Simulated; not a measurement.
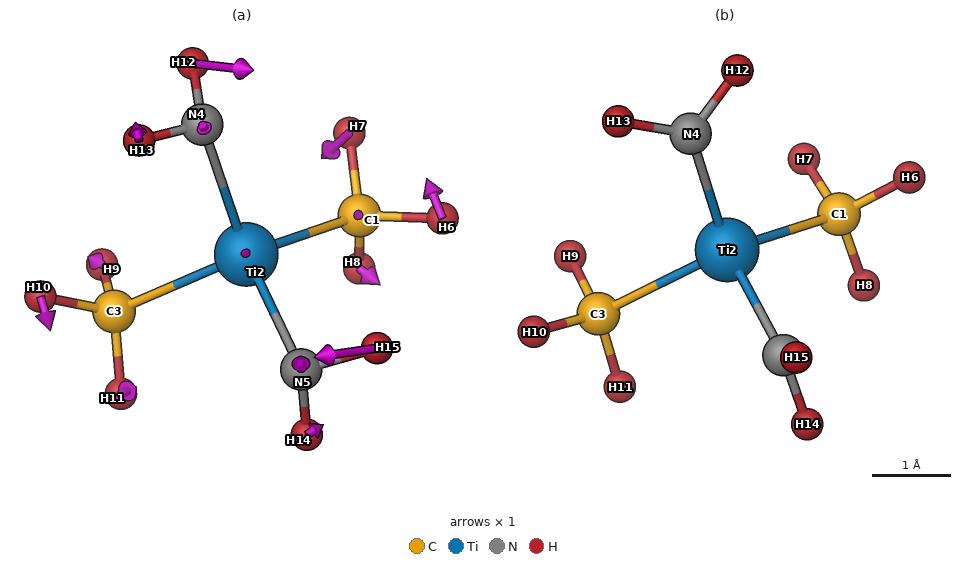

The structure of C2H10N2Ti (coarse preliminary run) before (left) and after (right) a relaxation, at one scale. The purple arrows give the displacements, at their true length.

Style: ball-and-stick. Shown face on.

The start comes from a force field.

The calculation used RKS PBE-D4/def2-SVP.

Input
```yaml
crystal:
  periodic: [false, false, false]
  atoms:
    - {symbol: C, position_ang: [-1.861300, 0.225500, 0.480300]}
    - {symbol: Ti, position_ang: [0.135100, 0.217800, -0.159000]}
    - {symbol: C, position_ang: [0.987800, -1.634600, 0.433300]}
    - {symbol: N, position_ang: [1.232200, 1.786900, 0.704800]}
    - {symbol: N, position_ang: [0.235400, 0.383200, -2.218200]}
    - {symbol: H, position_ang: [-2.480400, 0.972800, -0.191400]}
    - {symbol: H, position_ang: [-1.939200, 0.631400, 1.520600]}
    - {symbol: H, position_ang: [-2.301400, -0.732800, 0.395500]}
    - {symbol: H, position_ang: [0.593000, -1.931800, 1.462300]}
    - {symbol: H, position_ang: [2.119500, -1.505400, 0.575700]}
    - {symbol: H, position_ang: [0.799700, -2.410700, -0.297000]}
    - {symbol: H, position_ang: [0.936200, 1.769200, 1.741300]}
    - {symbol: H, position_ang: [2.124800, 1.570200, 0.622000]}
    - {symbol: H, position_ang: [-0.143200, -0.500800, -2.573600]}
    - {symbol: H, position_ang: [-0.460300, 1.108300, -2.467400]}
basis:
  gaussian: {orbitals: def2-SVP}
hamiltonian: {xc: pbe, dispersion: d4}
relax: {f_tol: 0.03, max_steps: 200}
```

Run as
```bash
dft run in.yaml --threads 4 --pin off --events-out ev --progress --plain --max-ram 11315MiB
```

### What changed between the two?

Over 17 accepted moves (18 points after the start) the energy falls by 1.483 eV. Largest force component: 8.3 eV/Å at the start, 0.019 eV/Å at the end. The line search rejected the trial step at point 15 of the run, counted from 0. The forces were under the threshold at step 14 (counted from 0), but the run went on from there. The largest move after the best rigid fit is that of H12, 1.09 Å. By element the largest moves are H 1.09 Å, N 0.30 Å, C 0.10 Å, Ti 0.09 Å. Among the contacts that change: Ti2–N4 2.100 → 1.878 Å, Ti2–N5 2.068 → 1.878 Å, N4–H13 0.922 → 1.027 Å, C1–H6 1.180 → 1.112 Å. Among the angles between lasting bonds that change: Ti2–N5–H15 105.3° → 130.8°, Ti2–N4–H12 103.9° → 125.6°, Ti2–N4–H13 107.0° → 124.6°. Among other motions, groups turn about C1–Ti2 by about 30°, Ti2–C3 by about 20°.

Cost: the run behind this (15 atoms in its input) took 35 s on 4 threads of Arm Neoverse V2. The host was shared, so the time is rough. The program was a development build.
